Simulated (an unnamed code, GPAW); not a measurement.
## BN in line between two Pb chains: current against bias, fitted and tested on a withheld row

System: BN in line between two Pb chains, 12 Pb, 1 B and 1 N in the cell. Cell as run: a = 9.000, b = 9.000, c = 37.425 Å, angles 90.0, 90.0, 90.0°, 14 atoms.

Method: unnamed-code plane waves; relaxation of the junction with the lead ends held; GPAW LCAO, PAW setups; Landauer transmission from Green's functions with principal layers (ASE), zero bias (GPAW 26.7.0). Settings shared by all rows: DZP basis, PBE, grid spacing 0.18 Å, smearing width 0.1 eV, energies (-2, 2, 0.025) eV, broadening 0.0001 eV, 1×1×2 SCF mesh, 13 k-points along the leads, period 8.7 Å, temperature 300 K. Spin-orbit coupling is left out, which matters for the heavy atoms here. The currents use the zero-bias T(E) throughout, which holds only while the bias is small against the distance to the nearest feature.

Current through one cell, from the zero-bias transmission. not self-consistent under bias; the bias window is split evenly.

Results; the value marked ? is withheld:

| bias (V) | current (μA) |
| --- | --- |
| 0.1 | 5.35 |
| 0.2 | 10.70 |
| 0.5 | 26.86 |
| 1 | 54.55 |
| 1.5 | ? |
| 2 | 86.81 |

Choose a law, fit it, and give the withheld current (bias = 1.5 V).

**Law.** With a transmission fixed at zero bias and a window split evenly, the current is odd in the bias: the first term is the conductance and the next ones follow the change of the transmission across the window. In symbols, I = c1 V + c3 V³ + c5 V⁵, with current in μA.

**Fit.** Least squares on 5 rows gives c1 = 53.2046, c3 = 2.6051 and c5 = -1.2638.

| bias (V) | computed | fit | computed − fit |
| --- | --- | --- | --- |
| 0.1 | 5.35 | 5.323 | 0.027 |
| 0.2 | 10.70 | 10.661 | 0.039 |
| 0.5 | 26.86 | 26.888 | -0.028 |
| 1 | 54.55 | 54.546 | 0.004 |
| 2 | 86.81 | 86.808 | 0.002 |

In this fit the linear term is a conductance of 0.687 G₀ (G₀ = 77.48 μS).

**Prediction.** At bias = 1.5 V the law predicts 79.002 μA. The computed value is 75.80 μA, 3.202 below the prediction (4.1 % of it). The row lies between fitted rows, so this is an interpolation. The miss is 130 times the rms residual of the fit, 0.025.

So the prediction fails: the law follows the fitted rows but not this one.

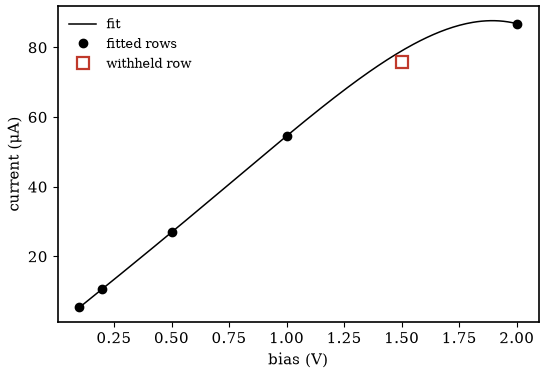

The rows, the fitted law and the withheld row.

The run (GPAW, transmission, PBE, LCAO, BPb12N, 14 atoms, k-mesh 1×1×2, basis dzp, transverse mesh 1×1) took 2.2 min on 1 thread of Arm Neoverse V1, shared host.

[Hosts, paths, dates, database ids (printed as entryN), source tags and the programs' standing remarks are cut or masked in the printed files.]
